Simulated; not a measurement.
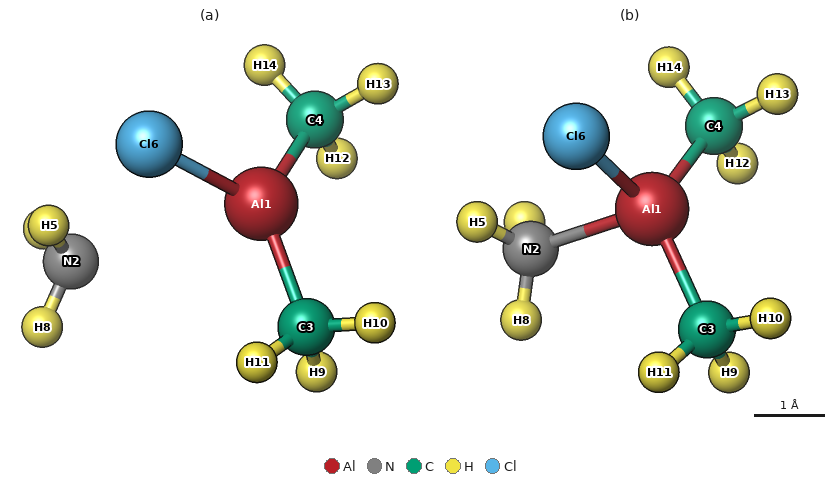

The structure of C2H9AlClN before (left) and after (right) a relaxation, at one scale.

A ball-and-stick model, seen at a tilt.

The run was meant to prepare an end point of a later path (reaction) calculation, from a guessed geometry; whether the relaxed structure still is that end point isn't judged here.

These are results of an electronic-structure code, RKS PBE-D4/def2-SVP, not measurements.

Input file:
```yaml
crystal:
  periodic: [false, false, false]
  atoms:
    - { symbol: Al, position_ang: [0.577807, -0.609203, -0.142501] }
    - { symbol: "N", position_ang: [-0.544072, 2.298523, 0.578247] }
    - { symbol: C, position_ang: [-0.091376, -1.615386, 1.392476] }
    - { symbol: C, position_ang: [0.027337, -0.764752, -2.010028] }
    - { symbol: H, position_ang: [0.473006, 2.415074, 0.654873] }
    - { symbol: Cl, position_ang: [2.367763, 0.636675, 0.225646] }
    - { symbol: H, position_ang: [-0.881839, 2.980938, -0.110604] }
    - { symbol: H, position_ang: [-0.953606, 2.548888, 1.48591] }
    - { symbol: H, position_ang: [-1.200888, -1.56372, 1.433203] }
    - { symbol: H, position_ang: [0.179147, -2.691995, 1.328812] }
    - { symbol: H, position_ang: [0.308595, -1.22125, 2.345646] }
    - { symbol: H, position_ang: [-1.076877, -0.85766, -2.092729] }
    - { symbol: H, position_ang: [0.465197, -1.668898, -2.486988] }
    - { symbol: H, position_ang: [0.349807, 0.112767, -2.601964] }
basis:
  gaussian: { orbitals: def2-SVP }
hamiltonian:
  xc: pbe
  dispersion: d4
relax:
  f_tol: 0.03
  max_steps: 50
```

Command:
```bash
dft run input.yaml --threads 4 --pin off --max-ram 5120MiB --backend cpu --events-out ev --progress --plain --runs-dir out
```

What changed between the two?

H7 moves most after the best rigid fit: 0.90 Å. Largest moves by element: H 0.90 Å, N 0.67 Å, Al 0.45 Å, C 0.33 Å, Cl 0.25 Å. Some distances before and after: Al1–N2 3.199 → 2.088 Å, Al1–Cl6 2.212 → 2.190 Å, Al1–C3 1.954 → 1.974 Å, N2–H5 1.027 → 1.032 Å. New bonds form, among them: Al1–N2 (3.20 → 2.09 Å). Bond angles that change, for instance: C3–Al1–C4 127.9° → 121.9°, Al1–C3–H9 110.3° → 112.6°. After 9 geometry steps the energy has fallen by 21.4 kcal/mol. The largest force component goes from 0.93 to 0.0046 eV/Å. The run took 26 s on 4 threads of Arm Neoverse N1, with other jobs on the host, peak memory 0.18 GiB.

Limits of the set-up: the start holds two separate molecules, 2.6 Å apart at their closest, whose relative position is a soft coordinate.
